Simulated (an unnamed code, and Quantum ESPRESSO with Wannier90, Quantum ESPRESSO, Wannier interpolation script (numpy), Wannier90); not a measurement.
# 2H MnSeTe monolayer: Hall conductivities by two programs

The same cell of 2H MnSeTe monolayer goes through two programs. Which numbers are robust?

Calculated with the unnamed code, and Quantum ESPRESSO with Wannier90; PBE, plane waves, spinors with spin–orbit coupling; Wannier interpolation.

### Step 1. The structure

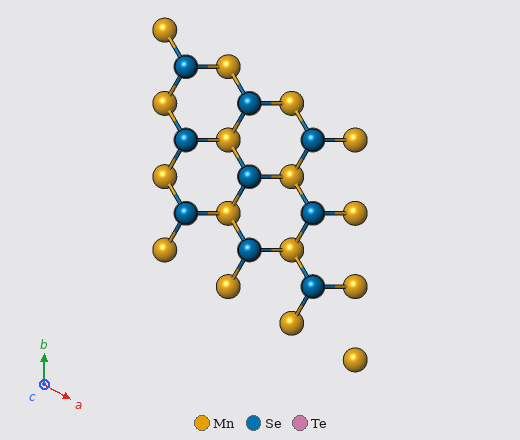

The starting structure, seen from above (manganese orange, selenium blue, tellurium pink). 3×3×1 cells are drawn. Bonds to atoms that aren't drawn are left out. Some periodic images of atoms are drawn too.

The cell holds 3 atoms: 1 Mn, 1 Se and 1 Te. Cell: a = 3.414 Å, b = 3.414 Å, c = 16.470 Å, α = 90.0°, β = 90.0°, γ = 120.0°. own sheet built from covalent radii, 13 A of vacuum; start for a relaxation. Vacuum lies along c.

 

### Step 2. Coarse relaxation

The built sheet is only a guess, so atoms and in-plane cell are relaxed first, cheaply: no spin–orbit coupling and a coarse mesh. The height of the cell is held.

File input.yaml:

```yaml
crystal:
  lattice:
    - [3.41432, 0.0, 0.0]
    - [-1.70716, 2.956888, 0.0]
    - [0.0, 0.0, 16.47]
  atoms:
    - { symbol: Mn, position: [0.0, 0.0, 0.50541175], spin: 4.0 }
    - { symbol: Se, position: [0.33333333, 0.66666667, 0.60249352] }
    - { symbol: Te, position: [0.33333333, 0.66666667, 0.39209473] }
magnetization:
  spin_polarized: true
kpoints:
  mp_grid: { grid: [6, 6, 1] }
scf:
  occupations: { method: fermi_dirac, width: 0.05 }
  max_iter: 100
  lower_state_search: "off"
hamiltonian:
  xc: pbe
  pseudopotentials: { kind: paw, paw: { folder: soft_1 } }
relax:
  adjacent_minimum: "off"
  f_tol: 0.05
  max_steps: 40
  cell: { fix: [c, alpha, beta] }
```

Started as:

```sh
$ dft run input.yaml --threads 4 --pin off --max-ram 10240MiB --backend cpu --events-out ev --progress --plain --runs-dir out
```

Numbers of over 12 decimals in the logs are rounded to 6 here.

Log:

```text
Engine: dft, x86_64-unknown-linux-gnu
Pseudopotentials: kind: paw
Pseudopotential: Mn, paw, valence charge 15, recommended cutoff 420 eV (normal), soft_1/Mn.paw
Pseudopotential: Se, paw, valence charge 16, recommended cutoff 420 eV (normal), soft_1/Se.paw
Pseudopotential: Te, paw, valence charge 16, recommended cutoff 420 eV (normal), soft_1/Te.paw
[...]
cell:  # Å, volume = 181.1309 Å³
    - [3.563561, 0, 0]
    - [-1.781780, 3.086134, 0]
    - [0, 0, 16.47]
  atoms:
    - { symbol: Mn, position: [3.7987249930053717e-17, 3.289549685743081e-17, 0.506996] }
    - { symbol: Se, position: [0.333333, 0.666667, 0.592034] }
    - { symbol: Te, position: [0.333333, 0.666667, 0.400970] }
[key lines of the parts left out:]
SCF converged after 11 iterations
Magnetization: 2.7226 μB (24.8613 up, 22.1387 down)
Free energy (F): -16348.645056 eV
Fermi energy:    1.154985 eV
P = ⅓ Tr σ = 0.0042 GPa (0.042 kbar)
```

Elapsed: 6.7 s, on 4 threads of Intel Xeon 6975P-C (Granite Rapids), shared host; peak memory 0.57 GiB; 23 s of CPU time.

Step by step:

```tsv
step	energy less that of the first step (eV)	largest force component (eV/Å)	pressure (GPa)	volume (Å³)
1	0.0000	1.0897	-0.59	166.28
2	-0.1554	0.4870	0.70	177.51
3	-0.1745	0.0878	0.26	177.50
4	-0.1782	0.0158	0.06	179.94
5	-0.1785	0.0151	-0.01	181.13
6*	-0.1819	0.0146	0.00	181.13
```

Relaxation steps marked * repeat the geometry before them on a plane-wave basis chosen anew for their cell, so energy and pressure can jump there.

The run keeps the 6 symmetry operations that it works with, so distortions that break them were not tested.

```tsv
cell as run	before	after	change
a (Å)	3.414	3.564	+4.4 %
b (Å)	3.414	3.564	+4.4 %
```

The atoms that moved most (Å, along periodic axes as changes of fractional coordinates times the final cell, across vacuum about the mean position):

```tsv
atom	dx	dy	dz	length
Se2	0.000	0.000	-0.172	0.172
Te3	0.000	0.000	0.146	0.146
Mn1	0.000	0.000	0.026	0.026
```

Final coordinates:

```xyz
3
Lattice="3.5636 0.0000 0.0000 -1.7818 3.0861 0.0000 0.0000 0.0000 16.4700" Properties=species:S:1:pos:R:3
Mn    0.0000    0.0000    8.3502
Se    0.0000    2.0574    9.7508
Te    0.0000    2.0574    6.6040
```

### Step 3. Relaxation

A finer mesh and a tighter force limit finish the relaxation; a new start also renews the basis for the changed cell.

input.yaml, the sections that differ from step 2:

```yaml
crystal:
  lattice:
    - [3.5635609301, 0.0, 0.0]
    - [-1.781780465, 3.0861342934, 0.0]
    - [0.0, 0.0, 16.47]
  atoms:
    - { symbol: Mn, position: [0.0, 0.0, 0.5069961883], spin: 4.0 }
    - { symbol: Se, position: [0.3333333333, 0.6666666667, 0.5920340468] }
    - { symbol: Te, position: [0.3333333333, 0.6666666667, 0.4009697649] }
kpoints:
  mp_grid: { grid: [8, 8, 1] }
relax:
  adjacent_minimum: "off"
  f_tol: 0.01
  max_steps: 60
  cell: { fix: [c, alpha, beta] }
# magnetization, scf, hamiltonian: as in step 2
```

Log:

```text
[...]
Crystal: 3 atoms, lattice volume = 181.131 Å³
Basis set: ecut = 420 eV, 3469 PW (Γ), exchange–correlation on 48×48×240 points (8 copies of the dense FFT grid, shifted against one another)
Bands: 31, of which v1, the nominal top of the filled ones, is band 24 counted from 1 (23 counted from 0)
Symmetry: 6 space group operations
[...]
--- Relaxed structure (11 steps of the walk, 11 accepted, 1 SCFs on fresh bases) ---
[...]
cell:  # Å, volume = 174.7583 Å³
    - [3.500312, -2.8355061933364768e-11, 0]
    - [-1.750156, 3.031359, 0]
    - [0, 0, 16.47]
  atoms:
    - { symbol: Mn, position: [0, -2.8783559898885975e-17, 0.507272] }
    - { symbol: Se, position: [0.333333, 0.666667, 0.592003] }
    - { symbol: Te, position: [0.333333, 0.666667, 0.400725] }
[key lines of the parts left out:]
SCF converged after 9 iterations
Magnetization: 2.2236 μB (24.6118 up, 22.3882 down)
Free energy (F): -16348.638662 eV
Fermi energy:    1.384544 eV
P = ⅓ Tr σ = -0.0050 GPa (-0.050 kbar)
```

It took 16 s on 4 threads; peak memory 0.57 GiB.

Step by step:

```tsv
step	energy less that of the first step (eV)	largest force component (eV/Å)	pressure (GPa)	volume (Å³)
1	0.0000	0.0814	0.00	181.13
2	-0.0014	0.0294	-0.10	180.08
3	-0.0020	0.0273	-0.10	179.39
4	-0.0028	0.0339	-0.12	178.51
5	-0.0037	0.0469	-0.14	177.62
6	-0.0050	0.0668	-0.18	176.75
7	-0.0067	0.0809	-0.19	175.92
8	-0.0083	0.0432	-0.10	175.27
9	-0.0086	0.0361	0.08	174.22
10	-0.0087	0.0203	0.00	174.51
11	-0.0087	0.0034	0.00	174.76
12*	-0.0075	0.0039	0.00	174.76
```

Relaxation steps marked * repeat the geometry before them on a plane-wave basis chosen anew for their cell, so energy and pressure can jump there.

Forces are held to the 6 operations that the run works with; a distortion that breaks them can't arise in this run.

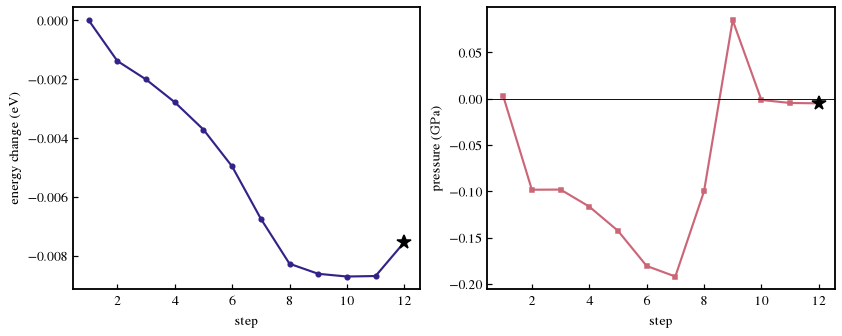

Energy and pressure along the relaxation. Stars mark steps on a basis chosen anew.

```tsv
cell as run	before	after	change
a (Å)	3.564	3.500	-1.8 %
b (Å)	3.564	3.500	-1.8 %
```

The relaxed structure:

```xyz
3
Lattice="3.5003 0.0000 0.0000 -1.7502 3.0314 0.0000 0.0000 0.0000 16.4700" Properties=species:S:1:pos:R:3
Mn    0.0000    0.0000    8.3548
Se    0.0000    2.0209    9.7503
Te    0.0000    2.0209    6.5999
```

The net moment goes from 2.72 to 2.22 μB between the two meshes, so the state isn't converged in the mesh.

The relaxations use PAW potentials, the runs below norm-conserving ones.

### Step 4. The state with spin–orbit coupling, the unnamed code

Anomalous and spin Hall currents need spin–orbit coupling here, so the states are spinors from the start. The run fixes the density and the energy scale for the windows of the Wannier step. With the coupling on, the direction of the moments lowers the symmetry and decides which components may be finite. A path through the zone is solved too, as a test for the model.

Starting order: parallel moments, majority spin along (0.00, 0.00, 1.00).

File input.yaml:

```yaml
crystal:
  lattice:
    - [3.5003124178, 0.0, 0.0]
    - [-1.7501562089, 3.031359475, 0.0]
    - [0.0, 0.0, 16.47]
  atoms:
    - { symbol: Mn, position: [0.0, 0.0, 0.5072720541], spin: 4.0, spin_axis: [0.0, 0.0, 1.0] }
    - { symbol: Se, position: [0.3333333333, 0.6666666667, 0.5920029232] }
    - { symbol: Te, position: [0.3333333333, 0.6666666667, 0.4007250227] }
kpoints:
  mp_grid: { grid: [7, 7, 1] }
  band_path:
    path:
      - [0.0, 0.0, 0.0]
      - [0.5, 0.0, 0.0]
      - [0.3333333333, 0.3333333333, 0.0]
      - [0.0, 0.0, 0.0]
    npoints: 15
scf:
  occupations: { method: fermi_dirac, width: 0.05 }
  n_extra_bands: 11
  max_iter: 120
  lower_state_search: "off"
hamiltonian:
  xc: pbe
  pseudopotentials: { kind: nc_fr }
magnetization:
  noncollinear: true
  spin_orbit: true
basis:
  ecutwfc: 1040.0
output:
  write_bands: true
  eigenvalues: true
checkpoint:
  write: ck
```

Log:

```text
Warning: basis.ecutwfc = 1040 eV is below the records' recommended 1306.14654 eV, and the density's cutoff is lower with it unless basis.ecutrho_ratio is high enough to keep the records' density cutoff: compare with a run at a higher cutoff
[...]
Crystal: 3 atoms, lattice volume = 174.758 Å³
Basis set: ecut = 1040 eV, 13221 PW (Γ)
[...]
k-point 0: bands = [... 43 lower, 0.7940, 0.9836, 2.3352, 2.5669, 2.8113, 3.3573, 3.5282, 3.8061, ... 7 higher]
  k-point 1: bands = [... 43 lower, 0.4300, 0.7392, 1.6689, 2.1744, 2.2093, 2.3669, 3.0285, 3.4729, ... 7 higher]
  k-point 2: bands = [... 43 lower, 0.0357, 0.4044, 0.4628, 1.4584, 1.6929, 1.8527, 2.8156, 3.1226, ... 7 higher]
  k-point 11: bands = [... 43 lower, -0.8010, -0.5392, 0.2286, 0.5413, 1.4083, 1.9539, 2.7018, 2.9071, ... 7 higher]
[key lines of the parts left out:]
SCF converged after 17 iterations
Magnetization: |M| = 2.7546 μB,  M = (+0.0000, +0.0000, +2.7546) μB
Free energy (F): -9112.292548 eV
Fermi energy:    1.566856 eV
```

Wall time 55 s (4 threads); peak memory 2.8 GiB; 3.5 min of CPU time.

Read from the output:

- Fermi energy: 1.567 eV
- magnetization: 2.755 μB

The run ends ferromagnetic, in the typed pattern.

The cutoff lies under the one recommended for these potentials, to save time; total energies need not be converged at it.

### Step 5. Topological invariants

The run restarts from the converged density, follows the filled states over planes of the zone, and reads parities where the symmetry of the state allows it.

input.yaml, the sections that differ from step 4:

```yaml
kpoints:
  mp_grid: { grid: [7, 7, 1] }
checkpoint:
  read: ck
output:
  topological_invariants: true
# crystal, scf, hamiltonian, magnetization, basis: as in step 4
```

Log:

```text
[...]
Crystal: 3 atoms, lattice volume = 174.758 Å³
Basis set: ecut = 1040 eV, 13221 PW (Γ)
Bands: 58, of which v1, the nominal top of the filled ones, is band 47 counted from 1 (46 counted from 0)
Symmetry: 3 space group operations + 3 with time reversal
[...]
k-points: 12 of 49 (time reversal used)
[...]
smallest direct gap kept (no minimum is searched for): 0.0154 eV, known to 6.8e-3 eV, at k = (0.0982, 0.1607, 0.0000) in reciprocal vectors
  plane       C
  k3 = 0      –   in a cell that reaches it, or an image of one, bands 47 and 48 are not found separated: smallest gap kept 0.0154 eV, known to 6.8e-3 eV, at k = (0.0982, 0.1607, 0.0000) in reciprocal vectors
[key lines of the parts left out:]
Converged-ψ floor refinement (derivative, response, wavefunction or occupation consumer): ⟨swp⟩=9.8  Hψ=2983  notcnv=0
SCF converged after 3 iterations
Magnetization: |M| = 2.7546 μB,  M = (+0.0000, +0.0000, +2.7546) μB
Free energy (F): -9112.292548 eV
Fermi energy:    1.566792 eV
```

It took 71 s on 4 threads; peak memory 2.9 GiB; 4.3 min of CPU time.

Planes of the zone:

```tsv
normal	place	result
b3	centre	bands touch or are unresolved
```

The lowest 47 bands and the next ones touch, or come too close for this mesh to tell, so no index of the whole zone is read.

### Step 6. Overlaps and projections

Hall sums need up to millions of k-points, far too many to solve directly. Wannier functions carry the Hamiltonian from a coarse mesh to any point. States in the frozen window are kept exactly on the mesh, and the wide outer window gives the s and p orbitals states to project on.

Trial orbitals: Mn 4s, Mn 3d, Se 4s, Se 4p, Te 5s and Te 5p (28 spinor functions). The windows are counted from the Fermi energy of the run before: outer to 10.2 eV above it, frozen to 3.0 eV.

input.yaml: that of step 5 with these lines changed.

```diff
@@ -26,3 +26,14 @@
   read: ck
+  post_process_only: true
 output:
-  topological_invariants: true
+  wannier:
+    kmesh: [5, 5, 1]
+    projections:
+      - { species: Mn, l: s, shell: 4 }
+      - { species: Mn, l: d, shell: 3 }
+      - { species: Se, l: s, shell: 4 }
+      - { species: Se, l: p, shell: 4 }
+      - { species: Te, l: s, shell: 5 }
+      - { species: Te, l: p, shell: 5 }
+    seedname: w
+    disentanglement: { window: [-12.86, 11.79], frozen_window: [-12.86, 4.57] }
```

Log:

```text
[...]
Crystal: 3 atoms, lattice volume = 174.758 Å³
Basis set: ecut = 1040 eV, 13221 PW (Γ)
Bands: 58, of which v1, the nominal top of the filled ones, is band 47 counted from 1 (46 counted from 0)
Symmetry: 3 space group operations + 3 with time reversal
[...]
k-points: 12 of 49 (time reversal used)
Projection manifold: j_resolved (fully-relativistic pseudo-atomic orbitals)
[...]
--- Band table (eV; the first three rows and the last of 12) ---
  k-point 0: bands = [... 43 lower, 0.7940, 0.9836, 2.3352, 2.5669, 2.8113, 3.3573, 3.5282, 3.8061, ... 7 higher]
  k-point 1: bands = [... 43 lower, 0.4300, 0.7392, 1.6689, 2.1744, 2.2093, 2.3669, 3.0285, 3.4729, ... 7 higher]
  k-point 2: bands = [... 43 lower, 0.0357, 0.4044, 0.4628, 1.4584, 1.6929, 1.8527, 2.8156, 3.1226, ... 7 higher]
  k-point 11: bands = [... 43 lower, -0.8010, -0.5392, 0.2286, 0.5413, 1.4083, 1.9539, 2.7018, 2.9071, ... 7 higher]
[key lines of the parts left out:]
Magnetization: |M| = 2.7546 μB,  M = (+0.0000, +0.0000, +2.7546) μB
Free energy (F): -9112.292548 eV
Fermi energy:    1.566856 eV
```

Run time: 44 s. Hardware: 4 threads; peak memory 2.2 GiB.

The run warns that some states missed the solver's threshold; the test on the path below shows whether that reached the model.

The run wrote the overlaps, projections and energies for the next step.

(Continued in part 2 of 3.)

[Logs and program files are shortened in this print: banners, set-up blocks, solver, clock and traceback lines can be left out without a mark of their own.]

[Logs are printed without paths, hosts, clocks, repeated set-up lines and the standing remarks that a program may print on its own settings, such as how far it seeks lower states.]

[Hosts, paths, dates, database ids (printed as entryN), source tags and the programs' standing remarks are cut or masked in the printed files.]

[Where a cell is said to come from a database of computed structures, the database is the Materials Project.]

[Lattice constants of own cells that a recipe calls measured were typed without a cited source.]

[This study's Quantum ESPRESSO runs used version 7.5.]
